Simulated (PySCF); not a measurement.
## Geometry relaxation of CHF₃

- system: CHF₃
- method: B3LYP/6-31G*, RKS (PySCF 2.14.0)

The geometry comes from this level: PBE0-D4/def2-TZVP symmetrised.

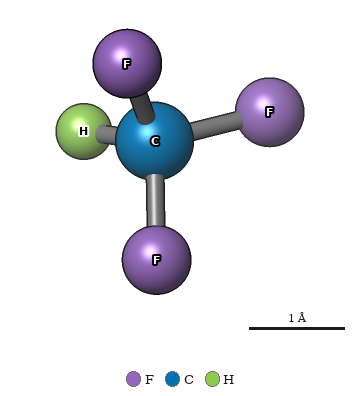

Fig. 1: The input geometry (ball-and-stick view, seen at a tilt). Bond lengths as drawn: C–F 1.33 Å and C–H 1.09 Å.

## Input (run.py)
```python
import numpy
from pyscf import gto, dft, symm
from pyscf.hessian import thermo
from pyscf.geomopt.geometric_solver import kernel as optimise

mol = gto.M(
    atom='mol.xyz',
    basis='6-31g*',
    max_memory=1860,
    spin=0,
    verbose=3,
)

mf = dft.RKS(mol, xc='b3lyp')
mf.conv_tol = 1e-10
mf.grids.level = 4
converged, mol_eq = optimise(mf, maxsteps=80)
print('converged:', converged)
print(mol_eq.tostring())

mf.reset(mol_eq)
mol = mol_eq
mf.kernel()
energy = mf.e_tot
print('E = %.10f Eh' % energy)
hess = mf.Hessian().kernel()
modes = thermo.harmonic_analysis(mol, hess)
print('frequencies (1/cm)', numpy.round(modes['freq_wavenumber'], 1))
symm.geom.TOLERANCE = 1e-3  # for the symmetry number
th = thermo.thermo(mf, modes['freq_au'], 298.15, 101325)
thermo.dump_thermo(mol, th)
```

## File mol.xyz
```
5
CHF3
F     -0.570556    -0.046141     1.113476
C      0.117677     0.340050     0.041138
F      1.145432    -0.490208    -0.123175
F     -0.674355     0.248910    -1.025076
H      0.472547     1.365900     0.165188
```

Run on 1 thread of Arm Neoverse V2, 24 GiB of memory available, shared host.

Launch command:
```bash
OMP_NUM_THREADS=1 python run.py
```

## Output
```
#|     Arguments passed to driver run_optimizer():      |#
customengine              <pyscf.geomopt.geometric_solver.PySCFEngine object>
maxiter                   80
----------------------------------------------------------
Custom engine selected.
Bonds will be generated from interatomic distances less than 1.20 times sum of covalent radii
15 internal coordinates being used (instead of 15 Cartesians)
Internal coordinate system (atoms numbered from 1):
Distance 1-2
Distance 2-3
Distance 2-4
Distance 2-5
Angle 1-2-3
Angle 1-2-4
Angle 1-2-5
Angle 3-2-4
Angle 3-2-5
Angle 4-2-5
Translation-X 1-5
Translation-Y 1-5
Translation-Z 1-5
Rotation-A 1-5
Rotation-B 1-5
Rotation-C 1-5
<class 'geometric.internal.Distance'> : 4
<class 'geometric.internal.Angle'> : 6
<class 'geometric.internal.TranslationX'> : 1
<class 'geometric.internal.TranslationY'> : 1
<class 'geometric.internal.TranslationZ'> : 1
<class 'geometric.internal.RotationA'> : 1
<class 'geometric.internal.RotationB'> : 1
<class 'geometric.internal.RotationC'> : 1
> ===== Optimization Info: ====
> Job type: Energy minimization
> Maximum number of optimization cycles: 80
> Initial / maximum trust radius (Angstrom): 0.100 / 0.300
> Convergence Criteria:
> Will converge when all 5 criteria are reached:
>  |Delta-E| < 1.00e-06
>  RMS-Grad  < 3.00e-04
>  Max-Grad  < 4.50e-04
>  RMS-Disp  < 1.20e-03
>  Max-Disp  < 1.80e-03
> === End Optimization Info ===

Geometry optimization cycle 1
Cartesian coordinates (Angstrom)
 Atom        New coordinates             dX        dY        dZ
   F  -0.570556  -0.046141   1.113476    0.000000  0.000000 -0.000000
   C   0.117677   0.340050   0.041138    0.000000 -0.000000  0.000000
   F   1.145432  -0.490208  -0.123175    0.000000  0.000000  0.000000
   F  -0.674355   0.248910  -1.025076    0.000000  0.000000  0.000000
   H   0.472547   1.365900   0.165188    0.000000  0.000000  0.000000

WARN: Mole.unit (angstrom) is changed to Bohr

converged SCF energy = -338.22209701243
--------------- RKS_Scanner gradients ---------------
         x                y                z
0 F     0.0054148076     0.0023492130    -0.0090145655
1 C    -0.0025970916    -0.0075138881    -0.0009545353
2 F    -0.0088558160     0.0060570469     0.0012931525
3 F     0.0063451104    -0.0000672648     0.0088321534
4 H    -0.0003124269    -0.0008349727    -0.0001338171
----------------------------------------------
cycle 1: E = -338.222097012  dE = -338.222  norm(grad) = 0.0203982
Step    0 : Gradient = 9.122e-03/1.088e-02 (rms/max) Energy = -338.2220970124
Hessian Eigenvalues: 5.00000e-02 5.00000e-02 5.00000e-02 ... 5.91682e-01 5.91778e-01 5.91932e-01

Geometry optimization cycle 2
Cartesian coordinates (Angstrom)
 Atom        New coordinates             dX        dY        dZ
   F  -0.574799  -0.044858   1.123684   -0.004243  0.001283  0.010208
   C   0.117040   0.338266   0.040645   -0.000637 -0.001784 -0.000493
   F   1.156433  -0.492778  -0.124825    0.011001 -0.002570 -0.001650
   F  -0.680177   0.253093  -1.034308   -0.005822  0.004183 -0.009232
   H   0.472534   1.365310   0.165170   -0.000013 -0.000590 -0.000018
converged SCF energy = -338.222396852097
--------------- RKS_Scanner gradients ---------------
         x                y                z
0 F     0.0004565317     0.0012041998     0.0000633470
1 C    -0.0014654061    -0.0042072543    -0.0005334780
2 F     0.0003151493     0.0012433680     0.0001792707
3 F     0.0004804935     0.0011658755     0.0002307926
4 H     0.0002058288     0.0005821770     0.0000807837
----------------------------------------------
cycle 2: E = -338.222396852  dE = -0.00029984  norm(grad) = 0.00505017
Step    1 : Displace = 8.878e-03/1.143e-02 (rms/max) Trust = 1.000e-01 (=) Grad = 2.259e-03/4.487e-03 (rms/max) E (change) = -338.2223968521 (-2.998e-04) Quality = 0.961
Hessian Eigenvalues: 4.99927e-02 5.00000e-02 5.00000e-02 ... 5.55041e-01 5.91726e-01 5.91870e-01

Geometry optimization cycle 3
Cartesian coordinates (Angstrom)
 Atom        New coordinates             dX        dY        dZ
   F  -0.574760  -0.048043   1.121755    0.000038 -0.003185 -0.001929
   C   0.118843   0.343298   0.041036    0.001803  0.005032  0.000391
   F   1.153885  -0.495169  -0.125817   -0.002547 -0.002391 -0.000992
   F  -0.680639   0.250026  -1.033344   -0.000462 -0.003066  0.000964
   H   0.474112   1.369572   0.165552    0.001578  0.004261  0.000381
converged SCF energy = -338.222410770101
--------------- RKS_Scanner gradients ---------------
         x                y                z
0 F    -0.0003269487    -0.0006956820     0.0000638702
1 C     0.0006084505     0.0017546641     0.0002115786
2 F    -0.0000910305    -0.0007605908    -0.0000882307
3 F    -0.0003179285    -0.0006723125    -0.0002118216
4 H     0.0001229687     0.0003647133     0.0000468878
----------------------------------------------
cycle 3: E = -338.22241077  dE = -1.3918e-05  norm(grad) = 0.00233059
Step    2 : Displace = 4.147e-03/5.232e-03 (rms/max) Trust = 1.414e-01 (+) Grad = 1.042e-03/1.869e-03 (rms/max) E (change) = -338.2224107701 (-1.392e-05) Quality = 0.450
Hessian Eigenvalues: 4.99321e-02 5.00000e-02 5.00000e-02 ... 5.54510e-01 5.91725e-01 5.91873e-01

Geometry optimization cycle 4
Cartesian coordinates (Angstrom)
 Atom        New coordinates             dX        dY        dZ
   F  -0.574353  -0.046888   1.122294    0.000407  0.001154  0.000539
   C   0.118315   0.341748   0.040698   -0.000528 -0.001549 -0.000338
   F   1.154789  -0.494054  -0.126121    0.000903  0.001115 -0.000304
   F  -0.680635   0.251597  -1.033646    0.000004  0.001570 -0.000302
   H   0.473474   1.367587   0.165222   -0.000638 -0.001985 -0.000330
converged SCF energy = -338.22241713456
--------------- RKS_Scanner gradients ---------------
         x                y                z
0 F    -0.0000144053    -0.0000021697     0.0000072997
1 C     0.0000073210     0.0000224087     0.0000011733
2 F     0.0000030984    -0.0000088648     0.0000148684
3 F     0.0000050030    -0.0000121758    -0.0000010383
4 H    -0.0000064348    -0.0000097113    -0.0000005086
----------------------------------------------
cycle 4: E = -338.222417135  dE = -6.36446e-06  norm(grad) = 3.79765e-05
Step    3 : Displace = 1.638e-03/2.159e-03 (rms/max) Trust = 1.414e-01 (=) Grad = 1.698e-05/2.360e-05 (rms/max) E (change) = -338.2224171346 (-6.364e-06) Quality = 1.003
Hessian Eigenvalues: 4.97363e-02 5.00000e-02 5.00000e-02 ... 5.54365e-01 5.91723e-01 5.91868e-01

Geometry optimization cycle 5
Cartesian coordinates (Angstrom)
 Atom        New coordinates             dX        dY        dZ
   F  -0.573996  -0.046981   1.122180    0.000357 -0.000092 -0.000113
   C   0.118369   0.341842   0.040470    0.000053  0.000094 -0.000228
   F   1.154787  -0.493925  -0.126805   -0.000002  0.000130 -0.000684
   F  -0.680875   0.251955  -1.033674   -0.000240  0.000358 -0.000028
   H   0.473593   1.367658   0.165112    0.000119  0.000071 -0.000109
converged SCF energy = -338.222417150913
--------------- RKS_Scanner gradients ---------------
         x                y                z
0 F    -0.0000085310     0.0000041936     0.0000036591
1 C    -0.0000027472    -0.0000040902    -0.0000001964
2 F     0.0000013209    -0.0000009830     0.0000169650
3 F     0.0000076521    -0.0000074748     0.0000001828
4 H    -0.0000030118    -0.0000025053     0.0000012033
----------------------------------------------
cycle 5: E = -338.222417151  dE = -1.63526e-08  norm(grad) = 2.34487e-05
```

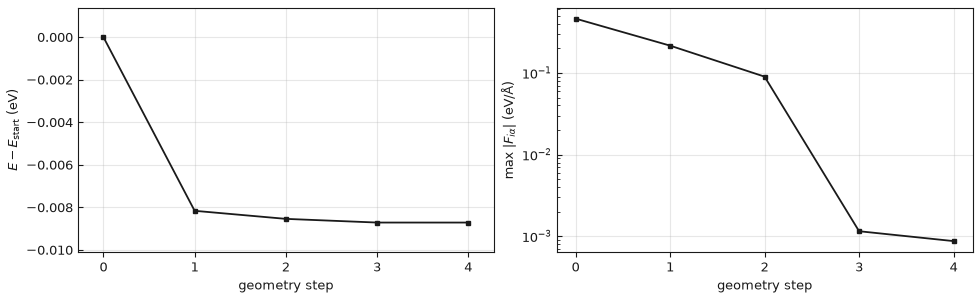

Fig. 2: Progress of the relaxation, step by step (steps are counted from 0). The largest moves after the best rigid fit, 0.010 Å, are those of F1, F3 and F4. By element the largest moves are F 0.010 Å, H 0.002 Å, C 0.001 Å. Distances before and after: C2–F3 1.331 → 1.342 Å. After 4 geometry steps the energy has fallen by 0.009 eV. The largest force component goes from 0.46 to 0.00087 eV/Å. (Atoms are counted from 1 in the order of the input.)

```
Step    4 : Displace = 1.080e-05/1.822e-05 (rms/max) Trust = 2.000e-01 (+) Grad = 1.049e-05/1.704e-05 (rms/max) E (change) = -338.2224171509 (-1.635e-08) Quality = 0.793
Hessian Eigenvalues: 4.97363e-02 5.00000e-02 5.00000e-02 ... 5.54365e-01 5.91723e-01 5.91868e-01
Converged! =D

converged: True
F          -0.57399557       -0.04698082        1.12218036
C           0.11836857        0.34184224        0.04047005
F           1.15478725       -0.49392467       -0.12680517
F          -0.68087467        0.25195473       -1.03367351
H           0.47359336        1.36765804        0.16511250
converged SCF energy = -338.222417150916
E = -338.2224171509 Eh
frequencies (1/cm) [ 498.1  498.6  693.6 1149.5 1183.  1183.2 1429.1 1429.3 3149.4]
temperature 298.1500 [K]
pressure 101325.00 [Pa]
Rotational constants [GHz] 10.22254 10.22232 5.60208
Symmetry number 3
Zero-point energy (ZPE) 0.02555 [Eh]   67073.496 [J/mol]
                           tot       elec      trans        rot        vib
Entropy [J/mol/K]       259.842      0.000    161.734     90.537      7.571
Cv [J/mol/K]             42.571      0.000     12.472     12.472     17.627
Cp [J/mol/K]             50.885      0.000     20.786     12.472     17.627
Internal energy [J/mol]                      3718.434   3718.434  68741.860
Internal energy [Eh]   -338.19340  -338.22242
Enthalpy [J/mol]                             6197.391   3718.434  68741.860
Enthalpy [Eh]          -338.19246
Gibbs free energy [J/mol]                  -42023.681 -23275.073  66484.452
Gibbs free energy [Eh] -338.22197
```

## Trajectory as extended XYZ (Å, eV, eV/Å), 5 frames, from step=0 to step=4
```
5
Properties=species:S:1:pos:R:3:forces:R:3 step=0 energy=-9203.49212
F    -0.5706   -0.0461    1.1135   -0.2784  -0.1208   0.4635
C     0.1177    0.3401    0.0411    0.1335   0.3864   0.0491
F     1.1454   -0.4902   -0.1232    0.4554  -0.3115  -0.0665
F    -0.6744    0.2489   -1.0251   -0.3263   0.0035  -0.4542
H     0.4725    1.3659    0.1652    0.0161   0.0429   0.0069
5
Properties=species:S:1:pos:R:3:forces:R:3 step=1 energy=-9203.50028
F    -0.5748   -0.0449    1.1237   -0.0235  -0.0619  -0.0033
C     0.1170    0.3383    0.0406    0.0754   0.2163   0.0274
F     1.1564   -0.4928   -0.1248   -0.0162  -0.0639  -0.0092
F    -0.6802    0.2531   -1.0343   -0.0247  -0.0600  -0.0119
H     0.4725    1.3653    0.1652   -0.0106  -0.0299  -0.0042
5
Properties=species:S:1:pos:R:3:forces:R:3 step=2 energy=-9203.50066
F    -0.5748   -0.0480    1.1218    0.0168   0.0358  -0.0033
C     0.1188    0.3433    0.0410   -0.0313  -0.0902  -0.0109
F     1.1539   -0.4952   -0.1258    0.0047   0.0391   0.0045
F    -0.6806    0.2500   -1.0333    0.0163   0.0346   0.0109
H     0.4741    1.3696    0.1656   -0.0063  -0.0188  -0.0024
5
Properties=species:S:1:pos:R:3:forces:R:3 step=3 energy=-9203.50083
F    -0.5744   -0.0469    1.1223    0.0007   0.0001  -0.0004
C     0.1183    0.3417    0.0407   -0.0004  -0.0012  -0.0001
F     1.1548   -0.4941   -0.1261   -0.0002   0.0005  -0.0008
F    -0.6806    0.2516   -1.0336   -0.0003   0.0006   0.0001
H     0.4735    1.3676    0.1652    0.0003   0.0005   0.0000
5
Properties=species:S:1:pos:R:3:forces:R:3 step=4 energy=-9203.50083
F    -0.5740   -0.0470    1.1222    0.0004  -0.0002  -0.0002
C     0.1184    0.3418    0.0405    0.0001   0.0002   0.0000
F     1.1548   -0.4939   -0.1268   -0.0001   0.0001  -0.0009
F    -0.6809    0.2520   -1.0337   -0.0004   0.0004   0.0000
H     0.4736    1.3677    0.1651    0.0002   0.0001  -0.0001
```

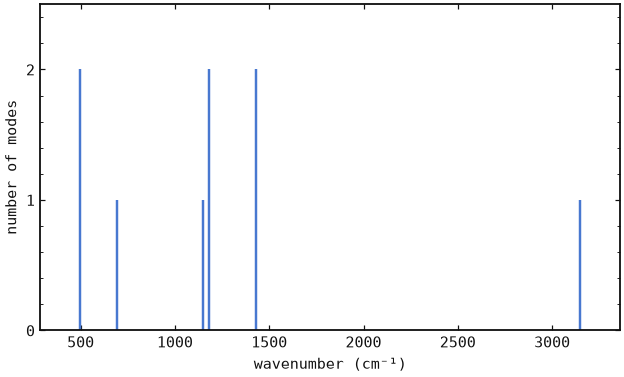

Fig. 3: Harmonic vibrational wavenumbers from the force constants; neighbouring modes closer than 12 cm⁻¹ are counted in one stick. 9 modes from 498 to 3149 cm⁻¹, none imaginary.

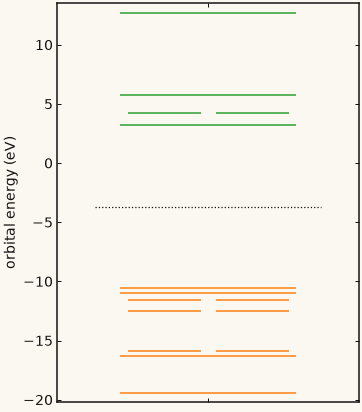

Fig. 4: Orbital energies near the frontier; the dotted line parts filled from empty levels, and levels within 0.02 eV of each other stand side by side. Highest filled −10.58 eV, lowest empty 3.19 eV, 13.77 eV apart.

## Results in brief

```tsv
quantity	value
outcome	converged
total energy	−338.222417 hartree
basis functions	58
HOMO	−10.58 eV
LUMO	3.19 eV
zero-point energy	0.025547 hartree
dipole moment	1.42 D
wavenumbers, lowest and highest	498 and 3149 cm⁻¹
wall time	77 s
peak memory	0.83 GiB
```
